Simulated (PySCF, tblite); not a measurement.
# C2H4ClF: metal-cation adducts

What do calculations give for the metal-cation adducts of C2H4ClF (`C[C@@H](F)Cl`)?

Computed with tblite 0.8.0 and PySCF 2.14.0 and routines of our own; the level stands in each step. Atoms count from 0.

## 1. The system as given

8 atoms, charge 0, multiplicity 1; geometry from: start built from the parent or by distance geometry.

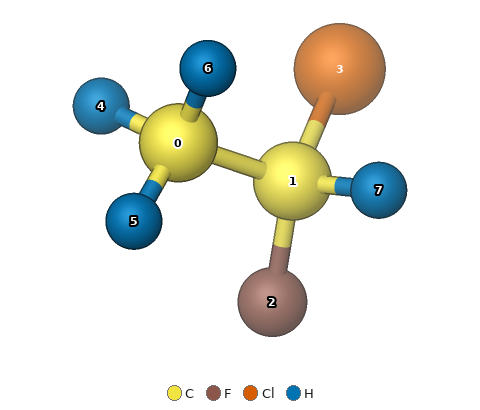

The starting geometry (carbon yellow, fluorine brown, chlorine orange, hydrogen blue).

## 2. Optimising the geometry with GFN2-xTB

The job: settings as JSON, then the geometry in Å.

```
{"job": {"kind": "relax", "xc": "GFN2-xTB", "basis": "xTB"}, "charge": 0, "multiplicity": 1}
C     -0.769000    -0.127400    -0.043500
C      0.698100     0.052300     0.062500
F      1.311600    -0.986200    -0.614700
Cl     1.273100     1.669100    -0.442800
H     -1.181300     0.250700    -0.997400
H     -1.112600    -1.193600     0.022100
H     -1.242000     0.409000     0.814700
H      1.040200    -0.055200     1.150000
```

Launch:

```console
> OMP_NUM_THREADS=1 python redox_run.py task.json out
```

One launch serves the whole session: the jobs run in the order shown.

Log:

```text
step      E/eV     max force
  0    -424.35947    2.080
  1    -424.47086    0.707
  2    -424.49549    0.458
  3    -424.51371    0.365
  4    -424.52363    0.293
  5    -424.52970    0.292
  6    -424.53305    0.161
  7    -424.53463    0.139
  8    -424.53585    0.090
  9    -424.53674    0.097
 10    -424.53730    0.075
 11    -424.53776    0.088
 12    -424.53838    0.084
 13    -424.53927    0.110
 14    -424.54024    0.108
 15    -424.54102    0.076
 16    -424.54169    0.084
 17    -424.54248    0.093
 18    -424.54347    0.104
 19    -424.54474    0.121
 20    -424.54627    0.142
 21    -424.54804    0.135
 22    -424.54997    0.128
 23    -424.55173    0.119
 24    -424.55285    0.081
 25    -424.55351    0.062
 26    -424.55394    0.059
 27    -424.55409    0.024
 28    -424.55413    0.016
 29    -424.55415    0.015
 30    -424.55417    0.017
 31    -424.55419    0.018
 32    -424.55420    0.008
```

Relaxation path:

```csv
step,energy from step 0 (eV),largest force (eV/Å)
0,0.0000,2.0801
1,-0.1114,0.7067
2,-0.1360,0.4577
3,-0.1542,0.3651
4,-0.1642,0.2927
5,-0.1702,0.2916
6,-0.1736,0.1609
7,-0.1752,0.1388
8,-0.1764,0.0895
9,-0.1773,0.0970
10,-0.1778,0.0746
11,-0.1783,0.0881
12,-0.1789,0.0838
13,-0.1798,0.1096
14,-0.1808,0.1076
15,-0.1816,0.0764
16,-0.1822,0.0837
17,-0.1830,0.0934
18,-0.1840,0.1043
19,-0.1853,0.1209
20,-0.1868,0.1421
21,-0.1886,0.1355
22,-0.1905,0.1281
23,-0.1923,0.1195
24,-0.1934,0.0810
25,-0.1940,0.0622
26,-0.1945,0.0593
27,-0.1946,0.0243
28,-0.1947,0.0160
29,-0.1947,0.0152
30,-0.1947,0.0171
31,-0.1947,0.0180
32,-0.1947,0.0080
```

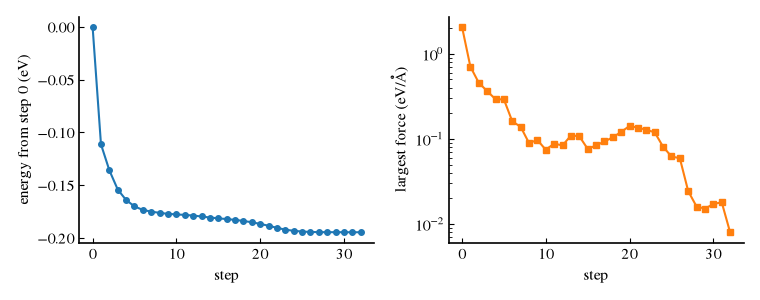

Energy and largest force along the relaxation.

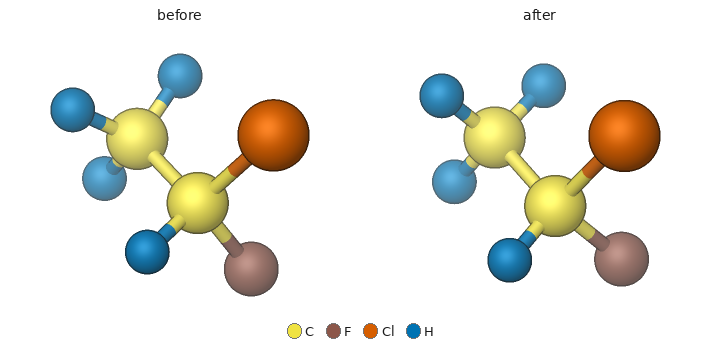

Before and after, at one scale.

Distances of close pairs at the start and the end, largest changes first:

```csv
bond,before (Å),after (Å),change (Å)
C1–H7,1.145,1.096,-0.049
C0–H5,1.122,1.088,-0.034
C0–H6,1.117,1.085,-0.032
C0–C1,1.482,1.511,+0.029
C1–F2,1.383,1.361,-0.022
C0–H4,1.106,1.087,-0.019
C1–Cl3,1.789,1.790,+0.001
```

The next job starts from the end point, and lists it.

## 3. Harmonic vibrations with GFN2-xTB

The job: settings as JSON, then the geometry in Å.

```
{"job": {"kind": "ir", "xc": "GFN2-xTB", "basis": "xTB"}, "charge": 0, "multiplicity": 1}
C     -0.802646    -0.123280    -0.021654
C      0.697803     0.009641     0.097704
F      1.320530    -0.852292    -0.751509
Cl     1.223558     1.667708    -0.323806
H     -1.114197     0.100270    -1.039079
H     -1.093401    -1.143132     0.222096
H     -1.288550     0.564904     0.662823
H      1.075019    -0.204994     1.104295
```

Log:

```text
mode    cm-1     km/mol
  1     199.3      0.04
  2     298.0      0.90
  3     350.0     10.82
  4     453.8      8.07
  5     653.4      1.99
  6     906.7     42.35
  7    1025.5     12.97
  8    1094.6     43.06
  9    1103.3     76.02
 10    1208.0     45.13
 11    1278.1     12.17
 12    1391.6     28.07
 13    1456.9      8.12
 14    1464.6      8.53
 15    2915.5      8.69
 16    3036.0      6.93
 17    3052.2      5.19
 18    3066.4      6.56
ZPE 149.257  H(298)-E 164.222  G(298)-E 75.963 kJ/mol  S 296.02 J/(mol K)
```

The strongest bands and the atoms that carry them (share of the mass-weighted mode):

```csv
cm⁻¹,km/mol,atoms
350,10.8,"F2 51 %, Cl3 33 %"
907,42.4,"F2 28 %, H6 26 %, C1 20 %, C0 18 %"
1026,13.0,"H5 32 %, H7 24 %, C0 14 %, C1 12 %"
1095,43.1,"C1 37 %, H4 20 %, C0 20 %, H6 11 %"
1103,76.0,"C1 43 %, C0 16 %, F2 11 %, H6 11 %"
1208,45.1,"H7 74 %, C1 12 %"
1278,12.2,"H7 74 %, C1 16 %"
1392,28.1,"H6 27 %, H5 26 %, H4 25 %, C0 20 %"
```

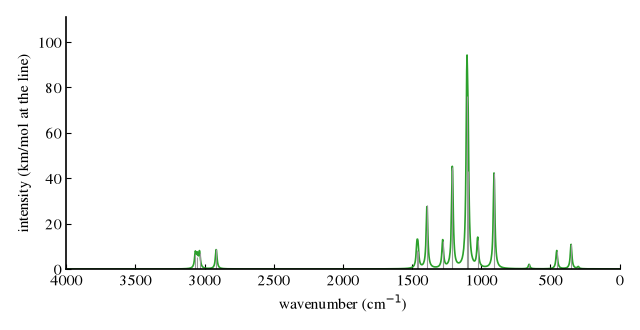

The infrared spectrum from these modes, unscaled. Lines are broadened to a width of 14 cm⁻¹ (Lorentzian).

## 4. Relaxing the molecule at PBE0-D3(BJ)/def2-SVP

Settings changed since step 3:

```diff
@@ -1,2 +1,2 @@
-{"job": {"kind": "ir", "xc": "GFN2-xTB", "basis": "xTB"}, "charge": 0, "multiplicity": 1}
+{"job": {"xc": "PBE0", "basis": "def2-SVP", "d3": "d3bj", "grid": 1, "kind": "geom"}, "charge": 0, "multiplicity": 1}
 C     -0.802646    -0.123280    -0.021654
```

Log:

```text
step   0  E = -638.04460207  max force = 0.013769
step   1  E = -638.04512546  max force = 0.002753
step   2  E = -638.04515185  max force = 0.000459
step   3  E = -638.04513891  max force = 0.003140
step   4  E = -638.04517072  max force = 0.000329
step   5  E = -638.04517659  max force = 0.000131
optimisation converged
```

Run time: 10 s. Hardware: 1 thread of Arm Neoverse V2, shared host.

Step by step:

```csv
step,energy from step 0 (eV),largest force component (eV/Å)
0,0.0000,0.7080
1,-0.0142,0.1416
2,-0.0150,0.0236
3,-0.0146,0.1615
4,-0.0155,0.0169
5,-0.0156,0.0067
```

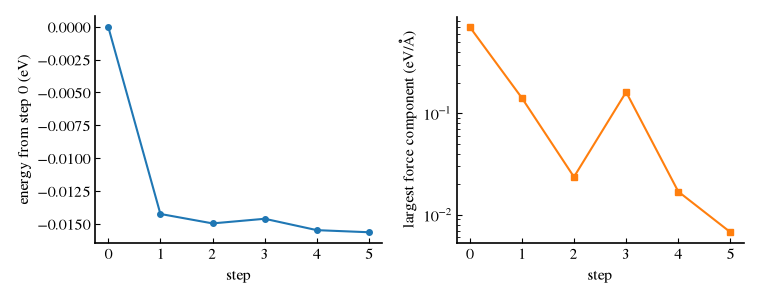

Energy and largest force along the relaxation.

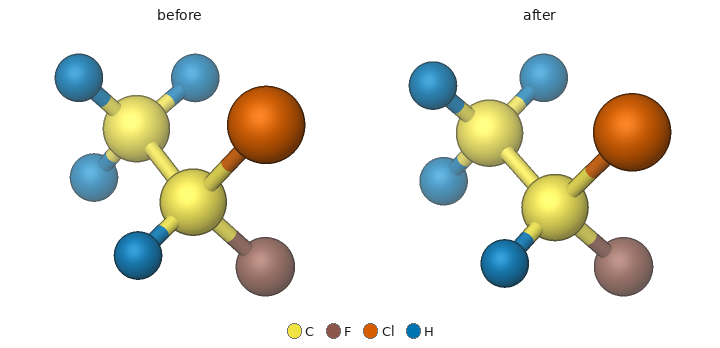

The geometry before (left) and after (right).

Close pairs (by a distance rule), those that changed most:

```csv
bond,before (Å),after (Å),change (Å)
C0–H6,1.085,1.098,+0.012
C0–H5,1.088,1.100,+0.012
C0–H4,1.087,1.099,+0.012
C0–C1,1.511,1.502,-0.009
C1–F2,1.361,1.354,-0.007
C1–H7,1.096,1.101,+0.005
C1–Cl3,1.790,1.790,+0.001
```

The final coordinates are the input of the step that follows.

```csv
at the end point,value
point group (found at 0.08 Å tolerance),C1
"rotational constants (GHz, main isotopes)","9.109, 4.649, 3.333"
dipole moment (D),2.12
```

## 5. Harmonic vibrations (C2H4ClF): PBE0-D3(BJ)/def2-SVP

The job: settings as JSON, then the geometry in Å.

```
{"job": {"xc": "PBE0", "basis": "def2-SVP", "d3": "d3bj", "grid": 2, "kind": "hessian"}, "charge": 0, "multiplicity": 1}
C     -0.796140    -0.090328     0.049446
C      0.704356    -0.024774     0.027336
F      1.197176    -0.923981    -0.856799
Cl     1.262130     1.610952    -0.440270
H     -1.190350     0.145319    -0.948938
H     -1.112369    -1.106289     0.329447
H     -1.203647     0.626723     0.774071
H      1.157459    -0.223759     1.010564
```

Log:

```text
coarse grid: 7368 points
cycle   1  E = -637.9148159344  dE =  2.960e-01  |g| = 5.513e-01  |ddm| = 2.642e+00
cycle   2  E = -637.8629673721  dE =  5.185e-02  |g| = 7.814e-01  |ddm| = 1.062e+00
cycle   3  E = -637.9748545924  dE = -1.119e-01  |g| = 5.671e-02  |ddm| = 6.215e-01
cycle   4  E = -637.9755098750  dE = -6.553e-04  |g| = 1.995e-02  |ddm| = 6.633e-02
cycle   5  E = -637.9756006537  dE = -9.078e-05  |g| = 4.093e-03  |ddm| = 2.002e-02
cycle   6  E = -637.9756045145  dE = -3.861e-06  |g| = 8.488e-04  |ddm| = 4.832e-03
final grid: 67256 points
cycle   7  E = -638.0451484126  dE = -1.520e-05  |g| = 6.176e-03  |ddm| = 1.646e-02
cycle   8  E = -638.0451430574  dE =  5.355e-06  |g| = 8.281e-03  |ddm| = 1.118e-02
cycle   9  E = -638.0451566982  dE = -1.364e-05  |g| = 6.906e-04  |ddm| = 6.277e-03
cycle  10  E = -638.0451567956  dE = -9.745e-08  |g| = 1.222e-04  |ddm| = 7.642e-04
cycle  11  E = -638.0451567987  dE = -3.091e-09  |g| = 3.130e-05  |ddm| = 1.293e-04
cycle  12  E = -638.0451567990  dE = -2.389e-10  |g| = 4.525e-06  |ddm| = 4.103e-05
cycle  13  E = -638.0451567990  dE = -5.457e-12  |g| = 8.495e-07  |ddm| = 5.778e-06
converged SCF energy = -638.0451567990

mode    cm-1
  1     266.3
  2     328.6
  3     385.9
  4     483.9
  5     700.8
  6     931.6
  7    1035.6
  8    1140.2
  9    1179.6
 10    1300.5
 11    1370.4
 12    1412.4
 13    1451.3
 14    1458.9
 15    3074.2
 16    3122.0
 17    3179.2
 18    3195.4
ZPE 155.614  H(298)-E 169.940  G(298)-E 82.988 kJ/mol  S 291.64 J/(mol K)
```

It took 46 s on 1 thread of Arm Neoverse V2, shared host; peak memory 1.3 GiB.

Zero-point energy 155.61 kJ/mol (xTB gave 149.26).

## 6. Single point (C2H4ClF): wB97X-D3(BJ)/def2-TZVP

Geometry: PBE0-D3(BJ)/def2-SVP.

Settings changed since step 5:

```diff
@@ -1,2 +1,2 @@
-{"job": {"xc": "PBE0", "basis": "def2-SVP", "d3": "d3bj", "grid": 2, "kind": "hessian"}, "charge": 0, "multiplicity": 1}
+{"job": {"kind": "sp", "xc": "wB97X", "basis": "def2-TZVP", "d3": "d3bj", "grid": 2}, "charge": 0, "multiplicity": 1}
 C     -0.796140    -0.090328     0.049446
```

Log:

```text
coarse grid: 7368 points
cycle   1  E = -638.7268979181  dE =  4.314e-01  |g| = 6.427e-01  |ddm| = 1.911e+00
cycle   2  E = -638.7284046833  dE = -1.507e-03  |g| = 7.266e-01  |ddm| = 7.000e-01
cycle   3  E = -638.8137607931  dE = -8.536e-02  |g| = 4.631e-02  |ddm| = 3.103e-01
cycle   4  E = -638.8141770711  dE = -4.163e-04  |g| = 2.756e-02  |ddm| = 5.121e-02
cycle   5  E = -638.8143282924  dE = -1.512e-04  |g| = 5.316e-03  |ddm| = 2.119e-02
cycle   6  E = -638.8143396146  dE = -1.132e-05  |g| = 1.342e-03  |ddm| = 8.236e-03
cycle   7  E = -638.8143405640  dE = -9.494e-07  |g| = 5.481e-04  |ddm| = 2.976e-03
final grid: 67256 points
cycle   8  E = -638.8086491334  dE = -4.523e-05  |g| = 5.918e-03  |ddm| = 2.090e-02
cycle   9  E = -638.8086507656  dE = -1.632e-06  |g| = 3.948e-03  |ddm| = 4.969e-03
cycle  10  E = -638.8086524813  dE = -1.716e-06  |g| = 8.945e-04  |ddm| = 2.069e-03
cycle  11  E = -638.8086525833  dE = -1.020e-07  |g| = 1.212e-04  |ddm| = 4.418e-04
cycle  12  E = -638.8086525867  dE = -3.422e-09  |g| = 3.551e-05  |ddm| = 1.686e-04
converged SCF energy = -638.8086525867
```

Run time: 3.5 s. Hardware: 1 thread of Arm Neoverse V2, shared host; peak memory 0.62 GiB.

## 7. Optimising the geometry with GFN2-xTB

This step treats C2H4AgClF+, `C[C@@H](F)Cl.[Ag+]`.

The job: settings as JSON, then the geometry in Å.

```
{"job": {"kind": "relax", "xc": "GFN2-xTB", "basis": "xTB"}, "charge": 1, "multiplicity": 1}
C     -0.779900    -0.096400     0.044200
C      0.693600    -0.016100     0.004300
F      1.214600    -0.931600    -0.853600
Cl     1.259600     1.625600    -0.460900
H     -1.193600     0.141500    -0.937600
H     -1.123400    -1.108000     0.320700
H     -1.203200     0.632600     0.763100
H      1.168900    -0.214700     1.015600
Ag     2.175200    -2.077900    -2.356000
```

Log:

```text
step      E/eV     max force
  0    -517.94071    3.201
  1    -518.08260    1.105
  2    -518.11816    0.695
  3    -518.14630    0.449
  4    -518.15637    0.325
  5    -518.16559    0.383
  6    -518.17354    0.270
  7    -518.17739    0.140
  8    -518.17874    0.114
  9    -518.17990    0.096
 10    -518.18106    0.087
 11    -518.18231    0.106
 12    -518.18387    0.124
 13    -518.18621    0.170
 14    -518.19023    0.241
 15    -518.19771    0.336
 16    -518.21215    0.497
 17    -518.24064    0.826
 18    -518.28699    1.396
 19    -518.35610    1.804
 20    -518.48443    1.695
 21    -518.66938    1.476
 22    -518.81315    1.341
 23    -518.80957    1.107
 24    -518.90662    0.639
 25    -518.93749    0.464
 26    -518.98772    0.413
 27    -518.99777    0.335
 28    -519.01396    0.299
 29    -519.02318    0.257
 30    -519.03044    0.198
 31    -519.03320    0.121
 32    -519.03451    0.101
 33    -519.03551    0.092
 34    -519.03639    0.098
 35    -519.03711    0.101
 36    -519.03796    0.111
 37    -519.03926    0.139
 38    -519.04137    0.181
 39    -519.04413    0.201
 40    -519.04666    0.180
 41    -519.04881    0.160
 42    -519.05116    0.167
 43    -519.05410    0.190
 44    -519.05772    0.229
 45    -519.06131    0.209
 46    -519.06462    0.145
 47    -519.06731    0.135
 48    -519.06935    0.145
 49    -519.06990    0.280
 50    -519.07214    0.140
 51    -519.07322    0.105
 52    -519.07455    0.073
 53    -519.07506    0.066
 54    -519.07545    0.038
 55    -519.07557    0.024
 56    -519.07564    0.018
 57    -519.07567    0.014
 58    -519.07568    0.010
```

Step by step: (not every step is listed)

```csv
step,energy from step 0 (eV),largest force (eV/Å)
0,0.0000,3.2013
1,-0.1419,1.1050
2,-0.1775,0.6951
3,-0.2056,0.4490
4,-0.2157,0.3253
5,-0.2249,0.3834
6,-0.2328,0.2704
7,-0.2367,0.1397
8,-0.2380,0.1139
12,-0.2432,0.1243
16,-0.2714,0.4972
20,-0.5437,1.6946
24,-0.9659,0.6394
28,-1.0733,0.2990
32,-1.0938,0.1008
36,-1.0973,0.1108
40,-1.1060,0.1799
44,-1.1170,0.2291
48,-1.1286,0.1452
52,-1.1338,0.0734
53,-1.1344,0.0659
54,-1.1347,0.0376
55,-1.1349,0.0236
56,-1.1349,0.0181
57,-1.1350,0.0136
58,-1.1350,0.0098
```

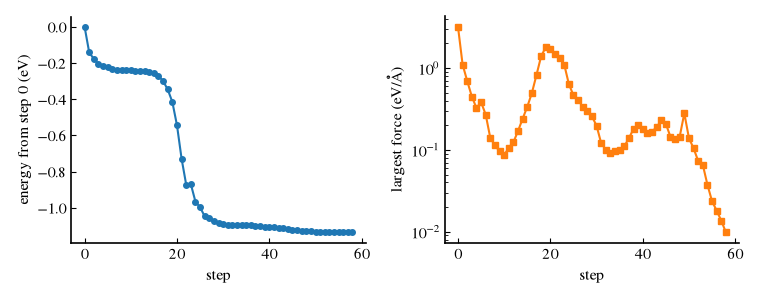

Energy and force, step by step.

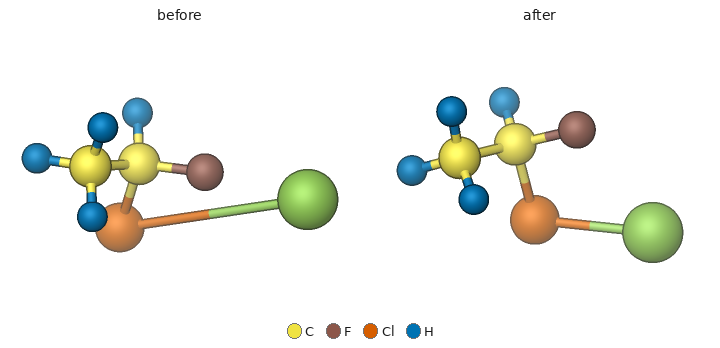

The geometry before (left) and after (right).

Close pairs (by a distance rule), those that changed most:

```csv
bond,before (Å),after (Å),change (Å)
Cl3–Ag8,4.260,2.466,-1.794
F2–Ag8,2.120,2.593,+0.473
C1–H7,1.135,1.095,-0.040
C0–C1,1.476,1.499,+0.023
C1–F2,1.359,1.381,+0.022
C0–H6,1.108,1.086,-0.022
C0–H5,1.104,1.089,-0.014
C1–Cl3,1.798,1.810,+0.012
```

The final coordinates are the input of the step that follows.

## 8. Harmonic vibrations with GFN2-xTB

The job: settings as JSON, then the geometry in Å.

```
{"job": {"kind": "ir", "xc": "GFN2-xTB", "basis": "xTB"}, "charge": 1, "multiplicity": 1}
C     -0.832977    -0.074231     0.065468
C      0.653940    -0.264392     0.101746
F      1.018904    -1.493098    -0.411415
Cl     1.508778     0.898735    -0.989520
H     -1.216748    -0.183843    -0.946548
H     -1.297784    -0.827938     0.699837
H     -1.094546     0.908913     0.445954
H      1.102513    -0.179438     1.097384
Ag     2.369850    -0.829912    -2.523165
```

Log:

```text
mode    cm-1     km/mol
  1      44.9      4.34
  2     123.9      2.71
  3     178.1      3.10
  4     209.0      0.09
  5     296.6      0.81
  6     385.3     16.32
  7     446.3     12.61
  8     609.7     22.09
  9     863.5     61.32
 10    1006.5     32.46
 11    1059.1     74.08
 12    1094.2     22.02
 13    1161.0     26.30
 14    1238.8      5.60
 15    1387.7     60.03
 16    1432.5     21.20
 17    1436.1     21.11
 18    2920.6      1.78
 19    3037.7      6.93
 20    3051.4      3.29
 21    3070.0      5.04
ZPE 149.851  H(298)-E 170.414  G(298)-E 64.104 kJ/mol  S 356.56 J/(mol K)
```

Which atoms move in the most intense modes:

```csv
cm⁻¹,km/mol,atoms
610,22.1,"C1 63 %, Cl3 14 %"
864,61.3,"F2 34 %, C1 28 %, H6 19 %, C0 13 %"
1006,32.5,"H5 33 %, H7 24 %, C0 17 %, C1 13 %"
1059,74.1,"H6 28 %, C1 27 %, C0 15 %, H7 11 %"
1094,22.0,"C1 43 %, C0 24 %, H4 23 %"
1161,26.3,"H7 73 %, C1 10 %"
1388,60.0,"H5 31 %, H6 31 %, C0 19 %, H4 19 %"
1432,21.2,"H6 49 %, H4 25 %, H5 21 %"
```

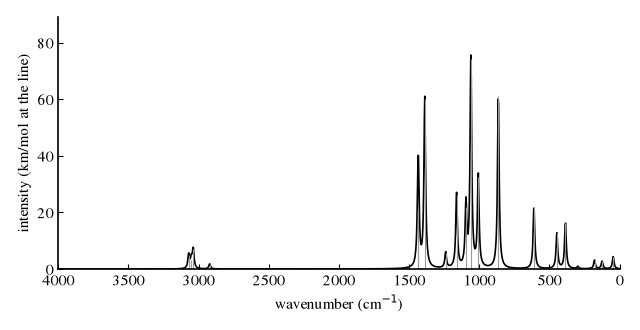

The infrared spectrum from these modes, unscaled. Lines are broadened to a width of 14 cm⁻¹ (Lorentzian).

## 9. Optimising the geometry at PBE0-D3(BJ)/def2-SVP

This step treats C₂H₄AgClF+, `C[C@@H](F)Cl.[Ag+]`.

Settings changed since step 8:

```diff
@@ -1,2 +1,2 @@
-{"job": {"kind": "ir", "xc": "GFN2-xTB", "basis": "xTB"}, "charge": 1, "multiplicity": 1}
+{"job": {"xc": "PBE0", "basis": "def2-SVP", "d3": "d3bj", "grid": 1, "kind": "geom"}, "charge": 1, "multiplicity": 1}
 C     -0.832977    -0.074231     0.065468
```

Log:

```text
step   0  E = -784.75230250  max force = 0.016725
step   1  E = -784.75389564  max force = 0.006549
step   2  E = -784.75403768  max force = 0.000663
step   3  E = -784.75401566  max force = 0.000786
step   4  E = -784.75402098  max force = 0.000456
step   5  E = -784.75402255  max force = 0.000237
optimisation converged
```

It took 26 s on 1 thread of Arm Neoverse V2, shared host.

Step by step:

```csv
step,energy from step 0 (eV),largest force component (eV/Å)
0,0.0000,0.8600
1,-0.0434,0.3368
2,-0.0472,0.0341
3,-0.0466,0.0404
4,-0.0468,0.0234
5,-0.0468,0.0122
```

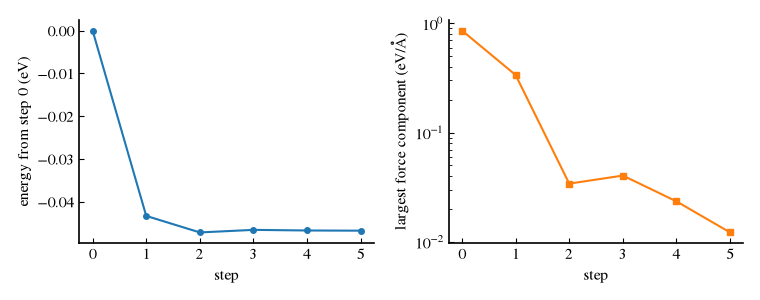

Energy and force, step by step.

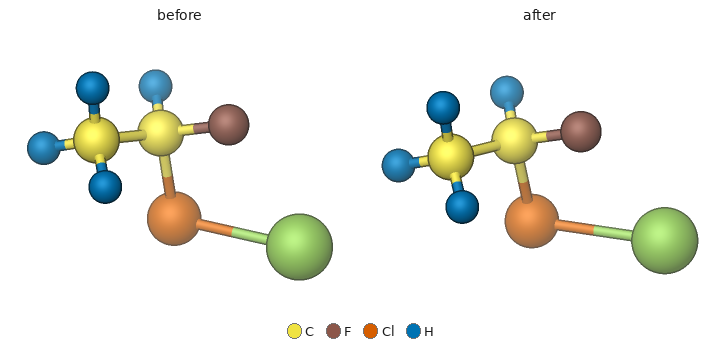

The geometry before (left) and after (right).

Distances of close pairs at the start and the end, largest changes first:

```csv
bond,before (Å),after (Å),change (Å)
Cl3–Ag8,2.466,2.549,+0.082
C1–Cl3,1.810,1.849,+0.039
C1–F2,1.381,1.365,-0.016
C0–H6,1.086,1.098,+0.012
C0–H5,1.089,1.101,+0.012
C0–C1,1.499,1.488,-0.012
C0–H4,1.088,1.099,+0.011
C1–H7,1.095,1.099,+0.003
```

The final coordinates are the input of the step that follows.

```csv
at the end point,value
point group (found at 0.08 Å tolerance),C1
"rotational constants (GHz, main isotopes)","4.585, 1.216, 1.028"
```

(Continued in part 2 of 4.)
